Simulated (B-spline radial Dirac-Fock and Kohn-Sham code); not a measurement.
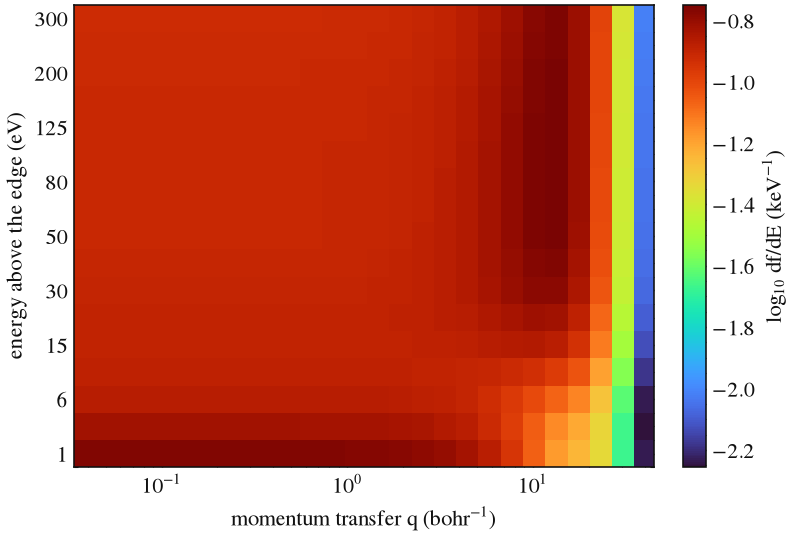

Figure. The generalised oscillator strength of one subshell against momentum transfer and energy above the edge (a Bethe surface; one row an energy, not to scale). The figure is for neutral Es, M2 (3p1/2) edge at 6565.5 eV (a computed orbital energy). Method: first Born approximation, a Dirac–Hartree–Slater potential with a Latter tail, continuum alone (no white lines) (computed with a radial B-spline solver).

What can be read from it?

At 50 eV above the edge the optical limit (small q) is 0.123 keV⁻¹; the strength rises to 0.176 keV⁻¹ at q ≈ 13 bohr⁻¹ and has dropped to half near q ≈ 24 bohr⁻¹. At 10 eV above the edge the optical limit is 0.130 keV⁻¹.
